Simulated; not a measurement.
# Band structure of bismuthene bilayer

Bismuthene bilayer, with a = 4.206 Å in the plane. The bands below were taken from a PBEsol calculation by the program (a plane-wave cutoff of 420 eV and 12 × 12 × 1 k-points). Zero is the top of the valence band.

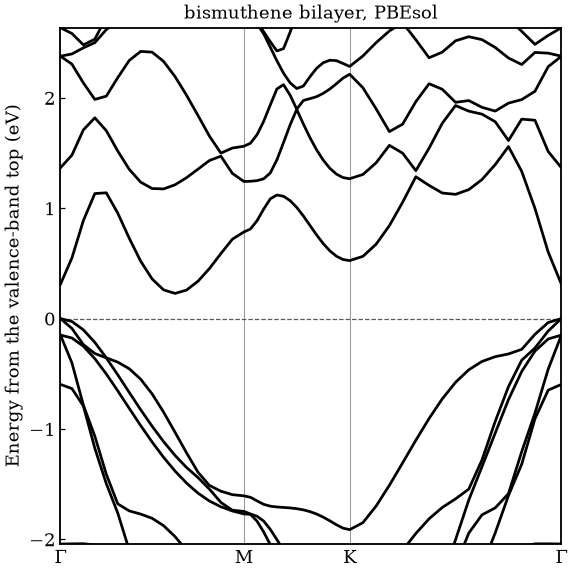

**Where on the path does the valence band peak?** At Γ.

**Where is the bottom of the conduction band?** Between M and Γ (about 38 % of the way from M).

**Is the gap on this path direct, and how large is it?** Indirect, 0.23 eV; the smallest vertical gap is 0.31 eV.

Spin–orbit coupling is left out.

Run time: 24 s on 4 threads of Arm Neoverse V1, shared host (SCF, bands and DOS, PBEsol-D3(BJ), Bi, 4 atoms, k-mesh 12×12×1, cutoff 420 eV).
